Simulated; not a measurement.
Below: the electronic bands of GaP wire along [111], 38 atoms a period, H-terminated.

Method: DFT r2SCAN, plane waves, PAW; bands of a perfect wire at the PBE geometry; PAW set soft_1. Settings: cutoff 500 eV, 1×1×7 k-mesh, Fermi-Dirac occupations, smearing width 0.05 eV, PAW set soft 1. The program's warnings: k point list ram cut and slots ram shed.

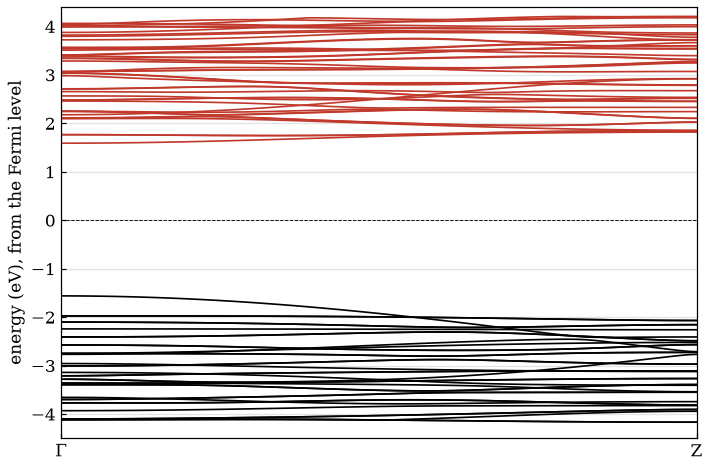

Electronic bands along the path; lines of filled and empty bands in two colours.

**Question.** Describe the result.

The path shows a direct gap of 3.15 eV (valence top at Γ, conduction bottom at Γ). The 372 valence electrons fill 186 bands exactly, which allows a gap.

Measured cost: 79 min on 8 threads of Arm Neoverse N1, shared host (SCF and bands, r2SCAN, Ga19P19H30, 68 atoms, k-mesh 1×1×7, cutoff 500 eV).

[Hosts, paths, dates, database ids (printed as entryN), source tags and the programs' standing remarks are cut or masked in the printed files.]
